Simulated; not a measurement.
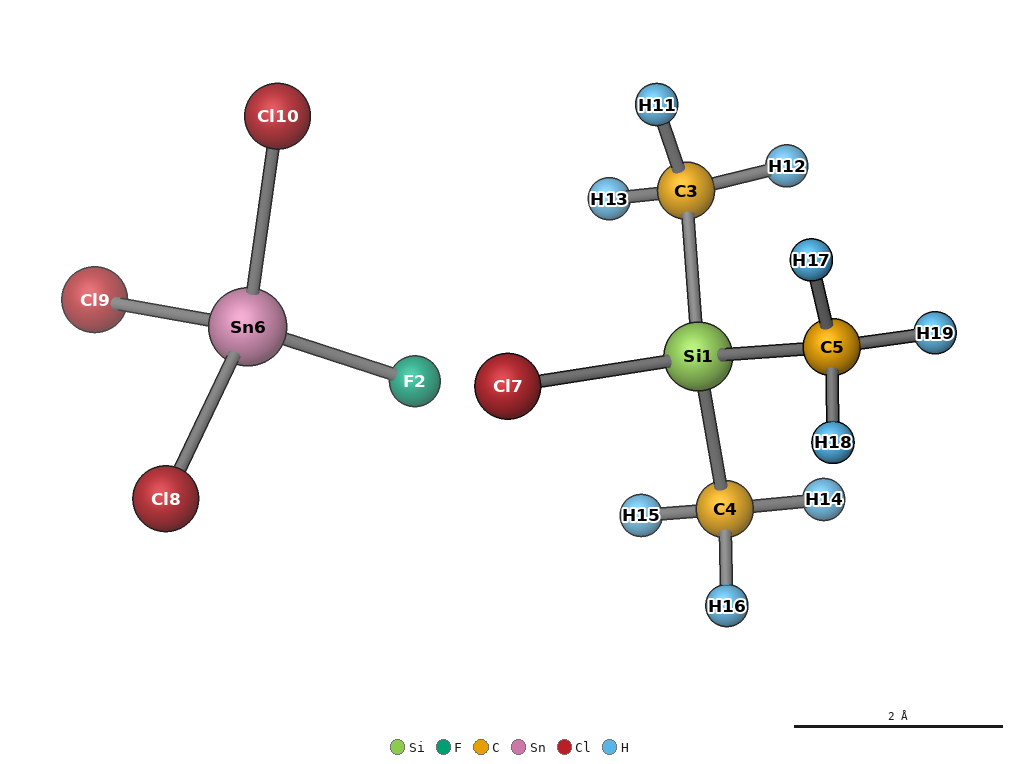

Orthographic view. Distant atoms are faded towards the background colour. The computed structure is the end point of a PBE0-D4/def2-TZVP optimisation. No frequency run is at hand to confirm it as a minimum.

List the bonded neighbours of every atom.

Si1: C3, C4, C5, Cl7
F2: Sn6
C3: Si1, H11, H12, H13
C4: Si1, H14, H15, H16
C5: Si1, H17, H18, H19
Sn6: F2, Cl8, Cl9, Cl10
Cl7: Si1
Cl8: Sn6
Cl9: Sn6
Cl10: Sn6
(terminal hydrogens appear only as neighbours)

The PBE0-D4/def2-TZVP run behind this (19 atoms in its input) needed 59 s of wall time on one NVIDIA H100 GPU, with 11 threads of AMD EPYC 7R13. The host was shared, so the time is rough. The program was a development build.
